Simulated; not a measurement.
```xyz
8

Si   -0.4227   -0.0746    0.7361
H     0.1205   -1.0341    1.7190
C     0.5281    0.0464   -0.8343
H     0.5591   -0.9220   -1.3396
F    -0.4858    1.3509    1.4392
F    -1.9236   -0.5011    0.4264
H     0.0688    0.7722   -1.5096
H     1.5555    0.3622   -0.6371
```

The reactant side of a reaction path; geometry: PBE0-D4/def2-TZVP.

All numbers below come from RKS PBE0-D4/def2-TZVPP.

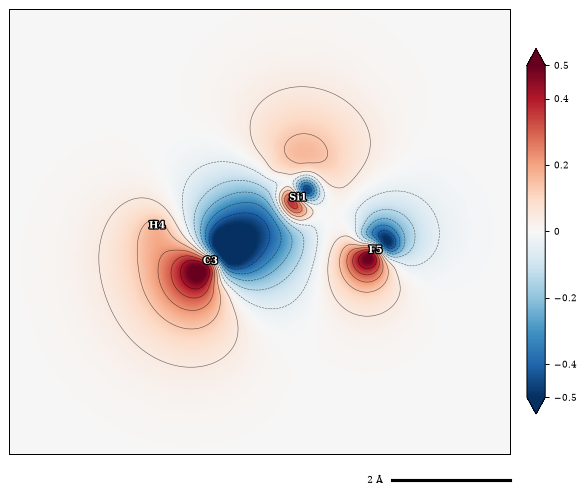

CH$_{4}$F$_{2}$Si. The HOMO on the plane of atoms C3, Si1 and F5 (values in Å⁻³ᐟ²; the overall sign is arbitrary).

What is the character of this orbital?

Answer. By Hirshfeld shares it lies mainly on C3 (about 30 %), Si1 (about 25 %), H2 (about 20 %), F5 (about 5 %) and F6 (about 5 %). Its energy is −9.38 eV.

Time and hardware: the PBE0-D4/def2-TZVPP run behind this (8 atoms in its input) took 1.2 s (wall time) on 2 threads of AMD EPYC 9R45. The host was shared, so the time is rough. The program was a development build.
